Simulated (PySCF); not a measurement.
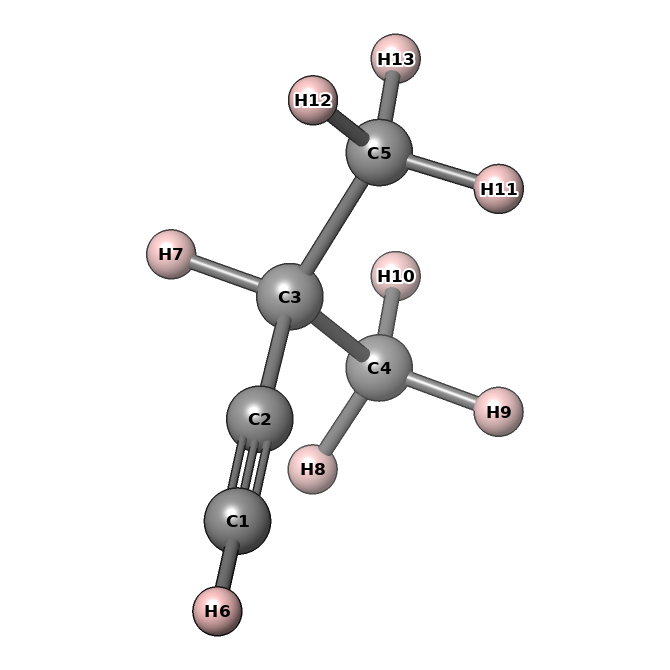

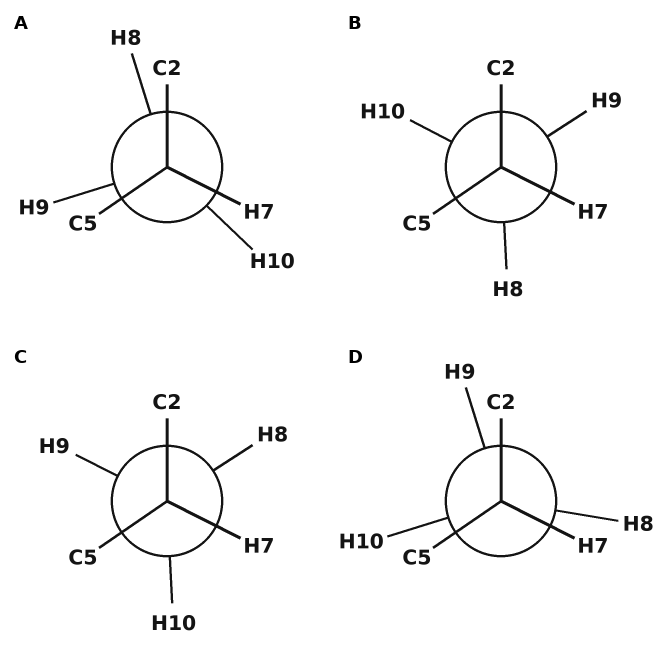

Atoms fade into the background with distance from the viewer. Bonds that would overlap in a projection are set slightly apart. The geometry was computed by an optimisation with PBE0-D3(BJ)/def2-SVP. No frequency run is at hand to confirm it as a minimum.

Question: Which Newman projection shows the view along C3–C4, with C3 in front?

Answer: C. The torsion angle C5–C3–C4–H8 is −179°, antiperiplanar (anti).

The PBE0-D3(BJ)/def2-SVP geometry optimisation behind this (13 atoms in its input) took 15 s of wall time on one thread (processor not recorded).
